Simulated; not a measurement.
# Ga2Se2 bilayer, AA': gap against applied field, fitted and tested on a withheld row

System: Ga2Se2 bilayer, AA', 4 Se and 4 Ga in the cell. Cell as run: a = 3.770, b = 3.770, c = 30.801 Å, angles 90.0, 90.0, 120.0°, 8 atoms. From the study “Ga2Se2 bilayer (AA') in a perpendicular field”.

Method: plane-wave DFT, PBE-D3(BJ), built-in PAW; response to a field along the normal, atoms held. Semilocal functionals give gaps that are too small, and excitons are not included. The field series itself is without spin-orbit coupling.

The smaller of the gaps on the path and on the k-mesh, counted as 0 under 0.03 eV.

Computed values, one withheld:

```csv
applied field (V/Å),gap (eV)
-0.3,1.4329
-0.1,?
0,1.5292
0.1,1.5178
0.5,1.2896
```

Q: What gap should the row at applied field = -0.1 V/Å hold? Fit a suitable law to the other rows.

**Law.** A field shifts band edges to first order where they sit on different layers and to second order through mixing, so the gap is fitted as a parabola in the field. In symbols, E_g = c0 + c1 F + c2 F², with gap in eV.

**Fit.** Least squares on 4 rows gives c0 = 1.52749, c1 = 0.017966 and c2 = -0.988129.

```csv
applied field (V/Å),computed,fit,computed − fit
-0.3,1.4329,1.43317,-0.00027
0,1.5292,1.52749,0.00171
0.1,1.5178,1.51941,-0.00161
0.5,1.2896,1.28944,0.00016
```

The linear term is 0.018 eV per V/Å and the quadratic one -0.988 eV per (V/Å)².

**Prediction.** At applied field = -0.1 V/Å the law predicts 1.51581 eV. The computed value is 1.5178 eV, 0.00199 above the prediction (0.1 % of it). The row lies between fitted rows, so this is an interpolation.

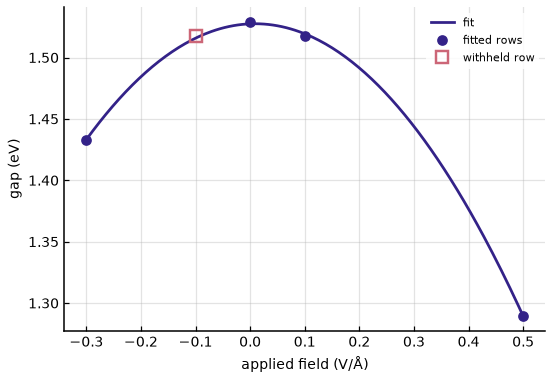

The rows, the fitted law and the withheld row.

Wall times in the study that this comes from, which may hold more runs than are used here (PBE-D3(BJ), GaSe, 8 atoms, k-mesh 12×12×1, cutoff 420 eV), all on 8 threads of Arm Neoverse V2, shared host:

| run | runs | wall time |
| --- | --- | --- |
| SCF, bands and DOS | 2 | 27 to 30 s each |
| SCF and bands | 3 | 19 to 21 s each |

[Logs are printed without paths, hosts, clocks, repeated set-up lines and the standing remarks that a program may print on its own settings, such as how far it seeks lower states.]

[Hosts, paths, dates, database ids (printed as entryN), source tags and the programs' standing remarks are cut or masked in the printed files.]

[Maps of the electrostatic potential energy from the program leave out the sawtooth potential of an applied field or a dipole correction, so their vacuum need not be flat; planar profiles and work functions include it.]
